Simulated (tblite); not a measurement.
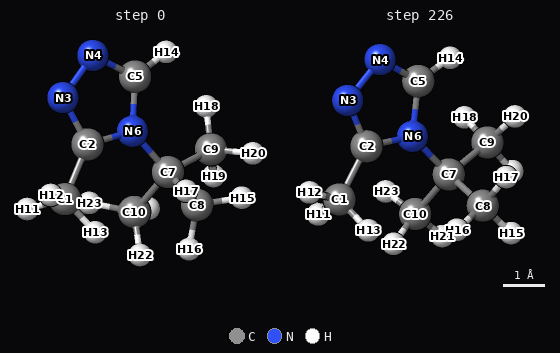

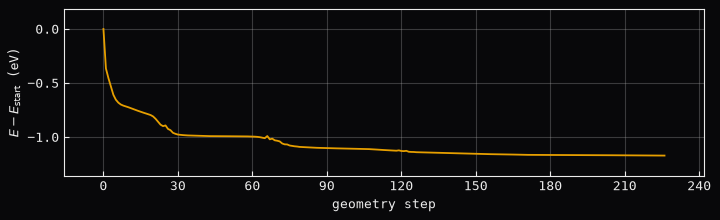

First and last geometry of a relaxation of C7H13N3, with the history of the run. A ball-and-stick model, seen at a tilt.

All numbers below come from GFN2-xTB geometry optimisation, gas phase (tblite 0.8.0). 

Q: What do the curves and the structures tell?

A: It converged. The energy falls by 1.171 eV in 226 geometry steps. The atom that moves furthest after the best rigid fit is H17 (1.14 Å). By element the largest moves are H 1.14 Å, N 0.32 Å, C 0.25 Å. Some distances before and after: N4–C5 1.349 → 1.295 Å, C9–H19 1.133 → 1.087 Å, C2–N3 1.348 → 1.302 Å, C7–C9 1.491 → 1.532 Å. Bond angles that change, for instance: C2–N6–C7 122.6° → 130.3°, H16–C8–H17 114.2° → 108.3°, H19–C9–H20 103.1° → 107.9°. Among other motions, torsion angles change about C7–C8 by about 65°, C7–C10 by about 50°, C7–C9 by about 40°.
